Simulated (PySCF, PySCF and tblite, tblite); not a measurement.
# 2-bromo-3-methylbutane (C₅H₁₁Br): a path driven as rotation about a bond, and NMR exchange

How fast is rotation about a bond in 2-bromo-3-methylbutane (C₅H₁₁Br) (`CC(C)[C@H](C)Br`), and when do the exchanging lines merge?

Computed with tblite 0.8.0 (tight binding) and PySCF 2.14.0 (DFT, with response routines of our own); each step states its level. Atoms count from 0 throughout.

### Step 1. The starting structure

17 atoms, charge 0, multiplicity 1; geometry from: force field or distance geometry start.

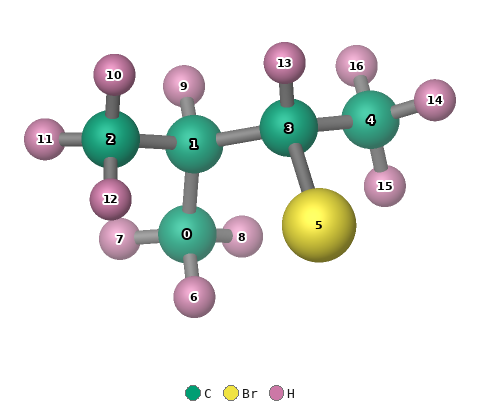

The starting geometry (carbon teal, bromine yellow, hydrogen pink), atoms numbered.

### Step 2. GFN2-xTB relaxation, start minimum

What the job is given:

```
{"job": {"xc": "GFN2-xTB", "basis": "xTB", "kind": "relax"}, "charge": 0, "multiplicity": 1}
C      0.693400     1.424700     0.213100
C      0.568200    -0.091500     0.090800
C      1.574900    -0.772400     1.059000
C     -0.857300    -0.646100     0.246100
C     -1.831300    -0.139300    -0.790400
Br    -1.623900    -0.279300     2.019300
H      0.414000     1.790400     1.207200
H      1.720900     1.753200     0.024800
H      0.053500     1.928700    -0.517800
H      0.897800    -0.359200    -0.910600
H      1.500200    -1.861200     0.978200
H      2.588700    -0.482400     0.807300
H      1.385300    -0.484600     2.108200
H     -0.823200    -1.748600     0.194400
H     -2.800000    -0.639200    -0.715300
H     -2.025400     0.936600    -0.683200
H     -1.442900    -0.317700    -1.802600
```

On the command line:

```sh
$ OMP_NUM_THREADS=1 python ens_run.py task.json out
```

The driver reads the study from task.json and runs its stages one after another.

The program printed:

```text
step      E/eV     max force
  0    -555.32340    0.909
  1    -555.35064    0.215
  2    -555.35595    0.164
  3    -555.36086    0.227
  4    -555.36542    0.249
  5    -555.37039    0.192
  6    -555.37397    0.178
  7    -555.37627    0.104
  8    -555.37777    0.098
  9    -555.37921    0.124
 10    -555.38066    0.137
 11    -555.38177    0.085
 12    -555.38245    0.063
 13    -555.38293    0.053
 14    -555.38334    0.066
 15    -555.38359    0.041
 16    -555.38370    0.023
 17    -555.38375    0.020
 18    -555.38381    0.030
 19    -555.38390    0.036
 20    -555.38401    0.028
 21    -555.38411    0.027
 22    -555.38420    0.027
 23    -555.38431    0.033
 24    -555.38442    0.033
 25    -555.38452    0.026
 26    -555.38458    0.026
 27    -555.38464    0.023
 28    -555.38469    0.020
 29    -555.38476    0.021
 30    -555.38483    0.024
 31    -555.38492    0.027
 32    -555.38503    0.038
 33    -555.38516    0.035
 34    -555.38526    0.020
 35    -555.38532    0.019
 36    -555.38537    0.019
 37    -555.38543    0.024
 38    -555.38547    0.017
 39    -555.38549    0.008
 40    -555.38550    0.007
 41    -555.38551    0.006
 42    -555.38551    0.007
 43    -555.38552    0.004
 44    -555.38552    0.004
 45    -555.38552    0.004
 46    -555.38553    0.005
 47    -555.38553    0.005
 48    -555.38554    0.004
 49    -555.38554    0.003
 50    -555.38554    0.003
```

Gain 0.062 eV; displacement 0.06 Å root mean square.

### Step 3. Relaxed scan, rotation

What the job is given:

```
{"job": {"xc": "GFN2-xTB", "basis": "xTB", "coordinate": [["t", [0, 1, 3, 4], 0.1111111111111111], ["t", [0, 1, 3, 5], 0.1111111111111111], ["t", [0, 1, 3, 13], 0.1111111111111111], ["t", [2, 1, 3, 4], 0.1111111111111111], ["t", [2, 1, 3, 5], 0.1111111111111111], ["t", [2, 1, 3, 13], 0.1111111111111111], ["t", [9, 1, 3, 4], 0.1111111111111111], ["t", [9, 1, 3, 5], 0.1111111111111111], ["t", [9, 1, 3, 13], 0.1111111111111111]], "kind": "drive"}, "charge": 0, "multiplicity": 1}
C      0.672889     1.420616     0.210209
C      0.590907    -0.096701     0.068267
C      1.551822    -0.774100     1.043397
C     -0.829322    -0.639277     0.237980
C     -1.823717    -0.130554    -0.789141
Br    -1.531442    -0.222145     2.037451
H      0.323383     1.732328     1.192233
H      1.704709     1.745236     0.098800
H      0.078385     1.923086    -0.548791
H      0.890140    -0.367803    -0.953433
H      1.509357    -1.857214     0.941671
H      2.572331    -0.452752     0.849632
H      1.302032    -0.513482     2.069763
H     -0.799011    -1.732141     0.216169
H     -2.787173    -0.620428    -0.660476
H     -1.973862     0.942163    -0.692574
H     -1.458424    -0.344801    -1.792673
```

The program printed:

```text
point  coordinate     E/eV
  0    -41.500     -555.35976
  1    -26.700     -555.30050
  2    -11.500     -555.24384
  3      4.000     -555.22906
  4     19.300     -555.26121
  5     34.300     -555.31050
  6     49.200     -555.35005
  7     64.000     -555.37343
```

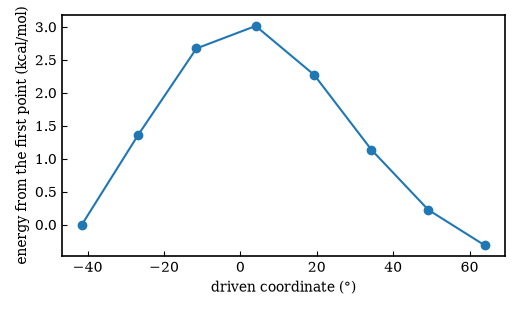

Energy along the scan.

### Step 4. Nudged elastic band, leg 1

Changed since step 3:

```diff
@@ -1,2 +1,2 @@
-{"job": {"xc": "GFN2-xTB", "basis": "xTB", "coordinate": [["t", [0, 1, 3, 4], 0.1111111111111111], ["t", [0, 1, 3, 5], 0.1111111111111111], ["t", [0, 1, 3, 13], 0.1111111111111111], ["t", [2, 1, 3, 4], 0.1111111111111111], ["t", [2, 1, 3, 5], 0.1111111111111111], ["t", [2, 1, 3, 13], 0.1111111111111111], ["t", [9, 1, 3, 4], 0.1111111111111111], ["t", [9, 1, 3, 5], 0.1111111111111111], ["t", [9, 1, 3, 13], 0.1111111111111111]], "kind": "drive"}, "charge": 0, "multiplicity": 1}
+{"job": {"xc": "GFN2-xTB", "basis": "xTB", "kind": "neb"}, "charge": 0, "multiplicity": 1}
 C      0.672889     1.420616     0.210209
```

The program printed:

```text
image   E - E0 / eV
  0       0.0000
  1       0.0394
  2       0.1307
  3       0.1535
  4       0.0863
  5       0.0355
  6       0.0106
```

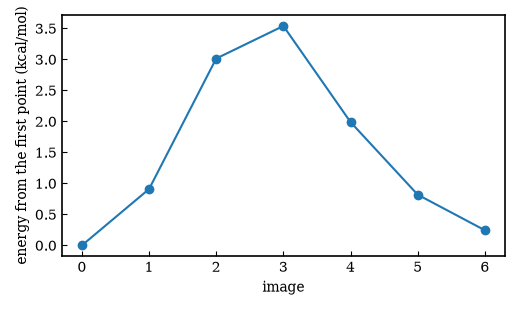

Energy along the band.

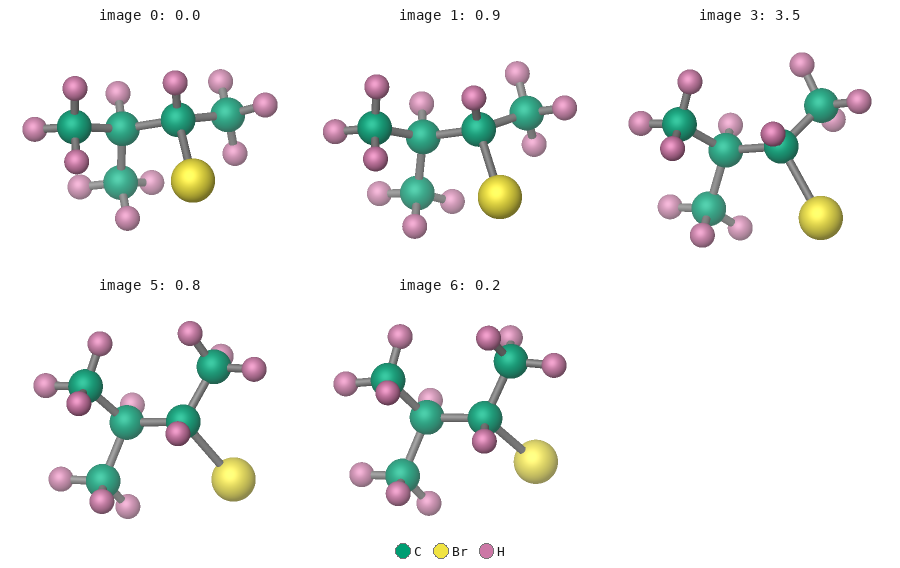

Images along the band, with energies in kcal/mol.

### Step 5. Saddle search, leg 1

What the job is given:

```
{"job": {"xc": "GFN2-xTB", "basis": "xTB", "kind": "saddle"}, "charge": 0, "multiplicity": 1}
C      0.832654     1.541905     0.505530
C      0.478228     0.186873    -0.100424
C      1.474864    -0.866114     0.387757
C     -0.955661    -0.308521     0.182535
C     -1.707862    -0.654132    -1.089840
Br    -2.074065     0.970474     1.197291
H      0.775729     1.506381     1.591279
H      1.848919     1.809032     0.223984
H      0.166248     2.323854     0.148759
H      0.582568     0.270714    -1.188917
H      1.266220    -1.835429    -0.060509
H      2.487310    -0.576231     0.117200
H      1.425977    -0.963844     1.470765
H     -0.923101    -1.179725     0.840312
H     -2.691887    -1.059228    -0.860740
H     -1.836542     0.232318    -1.709050
H     -1.149597    -1.398327    -1.655931
```

The program printed:

```text
step      E/eV     max force
  0    -555.23205   0.0491
  1    -555.22918   0.0328
  2    -555.22849   0.0407
  3    -555.22863   0.0022
lowest wavenumbers (cm-1): -69.9 202.3 241.7 255.0 264.5 290.3
```

Point group C1; 1 imaginary mode, 70i cm⁻¹, carried by C2, C0, C4. Steps downhill from it reached both ends.

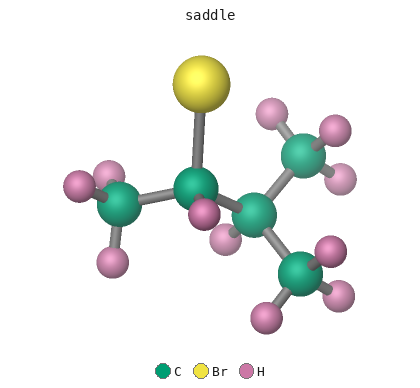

The saddle point.

### Step 6. Shieldings, start: PBE0/pcSseg-1

What the job is given:

```
{"job": {"kind": "nmr", "xc": "PBE0", "basis": "pcSseg-1", "pop": false}, "charge": 0, "multiplicity": 1}
C      0.672889     1.420616     0.210209
C      0.590907    -0.096701     0.068267
C      1.551822    -0.774100     1.043397
C     -0.829322    -0.639277     0.237980
C     -1.823717    -0.130554    -0.789141
Br    -1.531442    -0.222145     2.037451
H      0.323383     1.732328     1.192233
H      1.704709     1.745236     0.098800
H      0.078385     1.923086    -0.548791
H      0.890140    -0.367803    -0.953433
H      1.509357    -1.857214     0.941671
H      2.572331    -0.452752     0.849632
H      1.302032    -0.513482     2.069763
H     -0.799011    -1.732141     0.216169
H     -2.787173    -0.620428    -0.660476
H     -1.973862     0.942163    -0.692574
H     -1.458424    -0.344801    -1.792673
```

The program printed:

```text
coarse grid: 60424 points
cycle   1  E = -2770.4311307553  dE = -8.275e-01  |g| = 7.690e-01  |ddm| = 3.483e+00
cycle   2  E = -2770.4333094957  dE = -2.179e-03  |g| = 5.098e-01  |ddm| = 6.611e-01
cycle   3  E = -2770.4755889522  dE = -4.228e-02  |g| = 1.307e-01  |ddm| = 4.247e-01
cycle   4  E = -2770.4796781627  dE = -4.089e-03  |g| = 2.225e-02  |ddm| = 1.246e-01
cycle   5  E = -2770.4797658083  dE = -8.765e-05  |g| = 5.362e-03  |ddm| = 2.174e-02
cycle   6  E = -2770.4797725557  dE = -6.747e-06  |g| = 9.069e-04  |ddm| = 5.095e-03
final grid: 128208 points
cycle   7  E = -2770.4797995097  dE = -2.135e-09  |g| = 1.027e-03  |ddm| = 2.460e-03
cycle   8  E = -2770.4797993402  dE =  1.694e-07  |g| = 1.318e-03  |ddm| = 1.899e-03
cycle   9  E = -2770.4797997391  dE = -3.989e-07  |g| = 1.296e-04  |ddm| = 1.168e-03
cycle  10  E = -2770.4797997438  dE = -4.714e-09  |g| = 1.928e-05  |ddm| = 1.452e-04
cycle  11  E = -2770.4797997439  dE = -7.140e-11  |g| = 2.464e-06  |ddm| = 1.660e-05
converged SCF energy = -2770.4797997439

GIAO shielding tensors (ppm)
atom      isotropic    diamagn.    paramagn.     s11        s22        s33       span
  0 C      170.872     247.425     -76.553    160.615    163.308    188.691     28.076
  1 C      147.498     245.584     -98.086    135.685    144.374    162.435     26.750
  2 C      161.781     246.451     -84.670    141.405    156.205    187.734     46.329
  3 C      114.586     246.533    -131.947     72.373    123.168    148.216     75.842
  4 C      158.994     246.310     -87.316    133.602    155.386    187.994     54.392
  5 Br    2294.065    3123.782    -829.717   1829.785   2065.752   2986.657   1156.873
  6 H       30.242      30.383      -0.141     24.714     32.212     33.801      9.086
  7 H       31.013      30.226       0.788     26.138     28.514     38.389     12.251
  8 H       30.604      30.835      -0.231     25.102     29.285     37.427     12.326
  9 H       30.018      32.659      -2.641     26.164     27.789     36.101      9.937
 10 H       30.777      29.958       0.819     26.242     27.949     38.139     11.897
 11 H       30.720      29.610       1.110     25.898     28.071     38.191     12.293
 12 H       30.121      30.009       0.113     25.072     31.704     33.588      8.516
 13 H       27.491      31.777      -4.285     23.784     25.288     33.402      9.619
 14 H       29.763      28.814       0.949     24.563     28.144     36.582     12.019
 15 H       29.881      29.941      -0.060     26.448     28.671     34.525      8.077
 16 H       30.504      29.956       0.548     25.396     27.395     38.721     13.325
```

Run time: 19 s. Hardware: 1 thread of Arm Neoverse V2, shared host; peak memory 0.87 GiB.

Key values: HOMO -7.71 eV, LUMO 0.24 eV; dipole 2.17 D.

(Part 1 of 2 ends here.)
